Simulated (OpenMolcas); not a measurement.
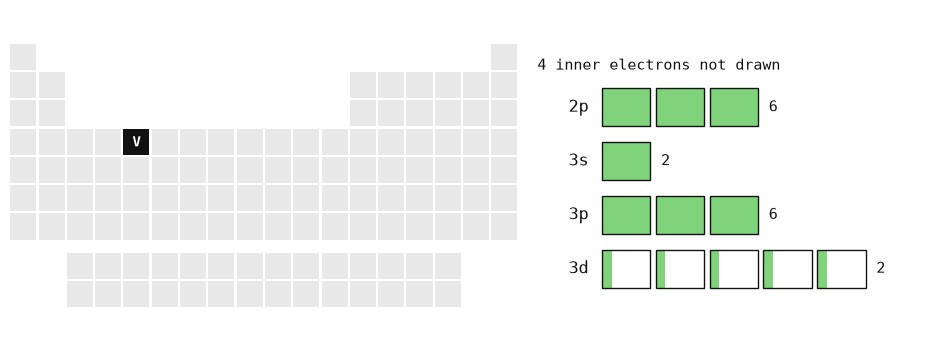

Left, the place of vanadium in the periodic table; right, the outer shells of the leading configuration of the lowest level: a box for each of the 2l + 1 orbitals, shaded by the share of the shell that is filled, with the electron count at the right.

V³⁺ complex: multiconfigurational calculation

V³⁺ with 6 ligands (F; octahedron, 1.95 Å), embedded in Cs2NaYF6 by model potentials and point charges, whose field is part of the energies. Computed at this level: state-averaged SS-CASPT2, IPEA shift 0.25, imaginary shift 0.1 hartree, closed shells 3s 3p of the metal and the valence shells of the ligands correlated, active space 2 electrons in the shell 3d, basis ANO-RCC-VTZP on the metal and ANO-RCC-VDZP on the ligands, DKH2 scalar Hamiltonian, spin-orbit coupling by RASSI with atomic mean-field integrals (OpenMolcas).

**Key numbers**

| quantity | value |
| --- | --- |
| outcome | converged; degenerate states are split by up to 399 cm⁻¹ |
| energy of the lowest spin-free term | −1548.44910 hartree |
| energy of the lowest spin-orbit level | −1548.44977 hartree |
| CASPT2 correlation energy | −1.6491 hartree |
| largest spread among components of a term | 399.4 cm⁻¹ |
| lowest reference weight | 0.726 |
| hardware | 1 thread of Arm Neoverse V2, 24 GiB of memory available, shared host |
| wall time | 1.9 min |
| peak memory | 0.2 GiB |

**Remarks**

The components of ¹T2, which symmetry makes degenerate, are split by 399 cm⁻¹ in CASPT2, and those of 2 more by over 50 cm⁻¹. This is an artefact; the levels of such states rest on averages and are uncertain by about as much. Caveats: the geometry is set by hand, with no relaxation.

**Input**
```
&GATEWAY
Basis set
V.ANO-RCC-VTZP.
V1 0.0 0.0 0.0 Angstrom
End of basis
Basis set
F.ANO-RCC-VDZP.
L1 1.950000 0.000000 0.000000 Angstrom
L2 0.000000 1.950000 0.000000 Angstrom
L3 0.000000 0.000000 1.950000 Angstrom
End of basis
Basis set
Na.EMB-AIMP.Ruiperez.7s4p.1s1p.ECP.Cs2NaYF6.
PseudoCharge
* 3 symmetry-unique lattice sites within 7.6 angstrom
End of basis
Basis set
Cs.EMB-AIMP.Ruiperez.0s.0s.ECP.Cs2NaYF6.
PseudoCharge
* 16 symmetry-unique lattice sites within 7.6 angstrom
End of basis
Basis set
F.EMB-AIMP.Ruiperez.0s.0s.ECP.Cs2NaYF6.
PseudoCharge
* 27 symmetry-unique lattice sites within 7.6 angstrom
End of basis
Basis set
Y.EMB-AIMP.Ruiperez.0s.0s.ECP.Cs2NaYF6.
PseudoCharge
* 6 symmetry-unique lattice sites within 7.6 angstrom
End of basis
Symmetry
XYZ
AngMom=0.0 0.0 0.0
AMFI
RICD
XField
1537 Angstrom 0
* Evjen-weighted lattice charges
&SEWARD
&RASSCF
FileOrb=start.orb
Symmetry=1
Spin=3
nActEl=2 0 0
Inactive=18 21
Ras2=5 0
CIRoot=10 10 1
SDav=10
CIMx=300
Iter=150 100
PrWF=0.3
OrbListing=Nothing
MaxOrb=0
LevShft=1.0
>>> COPY $Project.JobIph JOB001
&RASSCF
FileOrb=start.orb
Symmetry=1
Spin=1
nActEl=2 0 0
Inactive=18 21
Ras2=5 0
CIRoot=15 15 1
SDav=15
CIMx=300
Iter=150 100
PrWF=0.3
OrbListing=Nothing
MaxOrb=0
LevShft=1.0
>>> COPY $Project.JobIph JOB002
&RASSI
NrOfJobIphs=2 10 15
1 2 3 4 5 6 7 8 9 10
1 2 3 4 5 6 7 8 9 10 11 12 13 14 15
IphNames
JOB001
JOB002
EJob
SpinOrbit
DIPRint=1.0
SOCoupling=1000.0
Subsets=2
Property=9
'ANGMOM' 1 'ANGMOM' 2 'ANGMOM' 3 'MLTPL  1' 1 'MLTPL  1' 2 'MLTPL  1' 3
'AMFI' 1 'AMFI' 2 'AMFI' 3
SOProperty=3
'ANGMOM' 1 'ANGMOM' 2 'ANGMOM' 3
>>> COPY JOB001 $Project.JobIph
&CASPT2
Multistate=10 1 2 3 4 5 6 7 8 9 10
NoMult
Frozen=5 6
IPEA=0.25
Imaginary=0.1
MaxIter=60
WThr=0.0 0.3 0.05
PrWF=0.5
NoMix
>>> COPY JOB002 $Project.JobIph
&CASPT2
Multistate=15 1 2 3 4 5 6 7 8 9 10 11 12 13 14 15
NoMult
Frozen=5 6
IPEA=0.25
Imaginary=0.1
MaxIter=60
WThr=0.0 0.3 0.05
PrWF=0.5
NoMix
```

The file start.orb holds starting orbitals from an earlier step. A driver script formed the levels outside the program, from RASSI's spin-orbit matrix and the CASPT2 energies (for multi-state variants, the effective Hamiltonian), averaged over the components of each term or state. The log and the time are those of the CASPT2 step.

Launched with:
```bash
OMP_NUM_THREADS=1 MOLCAS_MEM=2457 MOLCAS_PROJECT=a pymolcas a.inp > a.log  # once for each step of the input, in one work folder
```

**The program's output (extracts)**
```
--- CASPT2 ---
Orbital specifications:
      -----------------------

      Symmetry species                           1   2
                                                ag  au
      Frozen orbitals                            5   6
      Inactive orbitals                         13  15
      Active orbitals                            5   0
      Secondary orbitals                        61  62
      Deleted orbitals                           0   0
      Number of basis functions                 84  83
Type of calculation                        SS-CASPT2
      Fock operator                              state-specific
      IPEA shift                                 0.25
      Real shift                                 0.00
      Imaginary shift                            0.10
      The input orbitals will be transformed to quasi-canonical
Reference energy:       -1546.7999865776
      E2 (Non-variational):      -1.6481231355
      Shift correction:          -0.0010032793
      E2 (Variational):          -1.6491264148
      Total energy:           -1548.4491129924
      Residual norm:              0.0000005399
      Reference weight:           0.73120
      Contributions to the CASPT2 correlation energy
      Active & Virtual Only:         -0.0062195377
      One Inactive Excited:          -0.1325644269
      Two Inactive Excited:          -1.5093391709
Reference energy:       -1546.7999865775
      E2 (Non-variational):      -1.6481251119
      Shift correction:          -0.0010032802
      E2 (Variational):          -1.6491283920
      Total energy:           -1548.4491149695
      Residual norm:              0.0000005392
      Reference weight:           0.73120
      Contributions to the CASPT2 correlation energy
      Active & Virtual Only:         -0.0062195371
      One Inactive Excited:          -0.1325664061
      Two Inactive Excited:          -1.5093391687
::    CASPT2 Root  1     Total energy:  -1548.44911299
::    CASPT2 Root  2     Total energy:  -1548.44911497
::    CASPT2 Root  3     Total energy:  -1548.44907541
::    CASPT2 Root  4     Total energy:  -1548.37921889
::    CASPT2 Root  5     Total energy:  -1548.37895811
::    CASPT2 Root  6     Total energy:  -1548.37896283
::    CASPT2 Root  7     Total energy:  -1548.33238578
::    CASPT2 Root  8     Total energy:  -1548.33241374
::    CASPT2 Root  9     Total energy:  -1548.33236592
::    CASPT2 Root 10     Total energy:  -1548.30349520
--- CASPT2 ---
Orbital specifications:
      -----------------------

      Symmetry species                           1   2
                                                ag  au
      Frozen orbitals                            5   6
      Inactive orbitals                         13  15
      Active orbitals                            5   0
      Secondary orbitals                        61  62
      Deleted orbitals                           0   0
      Number of basis functions                 84  83
Type of calculation                        SS-CASPT2
      Fock operator                              state-specific
      IPEA shift                                 0.25
      Real shift                                 0.00
      Imaginary shift                            0.10
      The input orbitals will be transformed to quasi-canonical
Reference energy:       -1546.7363828328
      E2 (Non-variational):      -1.6626992583
      Shift correction:          -0.0010250625
      E2 (Variational):          -1.6637243207
      Total energy:           -1548.4001071535
      Residual norm:              0.0000002539
      Reference weight:           0.72867
      Contributions to the CASPT2 correlation energy
      Active & Virtual Only:         -0.0124881419
      One Inactive Excited:          -0.1339828539
      Two Inactive Excited:          -1.5162282624
Reference energy:       -1546.7363828328
      E2 (Non-variational):      -1.6626672250
      Shift correction:          -0.0010234832
      E2 (Variational):          -1.6636907082
      Total energy:           -1548.4000735410
      Residual norm:              0.0000002475
      Reference weight:           0.72872
      Contributions to the CASPT2 correlation energy
      Active & Virtual Only:         -0.0124992213
      One Inactive Excited:          -0.1339620580
      Two Inactive Excited:          -1.5162059457
::    CASPT2 Root  1     Total energy:  -1548.40010715
::    CASPT2 Root  2     Total energy:  -1548.40007354
::    CASPT2 Root  3     Total energy:  -1548.40020395
::    CASPT2 Root  4     Total energy:  -1548.39836914
::    CASPT2 Root  5     Total energy:  -1548.39828647
::    CASPT2 Root  6     Total energy:  -1548.34466372
::    CASPT2 Root  7     Total energy:  -1548.32245589
::    CASPT2 Root  8     Total energy:  -1548.32427579
::    CASPT2 Root  9     Total energy:  -1548.32421918
::    CASPT2 Root 10     Total energy:  -1548.30829017
::    CASPT2 Root 11     Total energy:  -1548.30846893
::    CASPT2 Root 12     Total energy:  -1548.30805667
::    CASPT2 Root 13     Total energy:  -1548.24703366
::    CASPT2 Root 14     Total energy:  -1548.24703656
::    CASPT2 Root 15     Total energy:  -1548.17680028
```

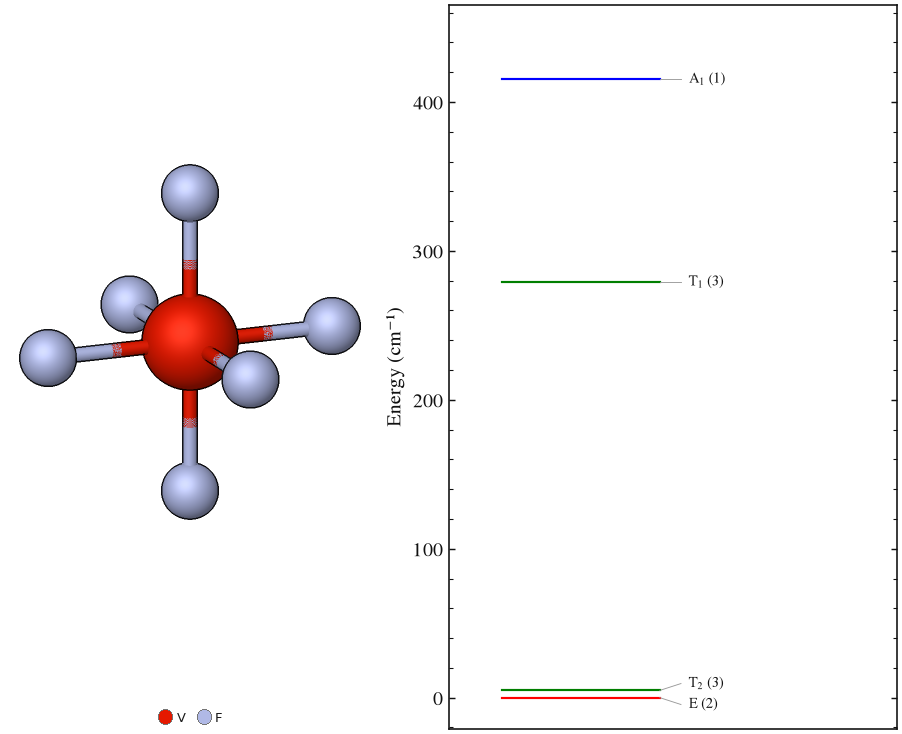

V³⁺ (3d²) as a dopant in Cs₂NaYF₆, a cluster with its 6 nearest F⁻ at 1.950 Å (octahedron) embedded in model potentials and point charges; the geometry was set, not optimised, and its levels. Labels give the representation in O, Td, D4 or D3 as the site allows (double group for half-integer spin) where it could be assigned and, in brackets, the degeneracy; spin-free states, where drawn, share the zero of the spin-orbit levels. The ground level is E, doubly degenerate, 100 % from states of spin multiplicity 3. Its principal g values are all close to zero. The next level lies at 4.9 cm⁻¹ (T₂).
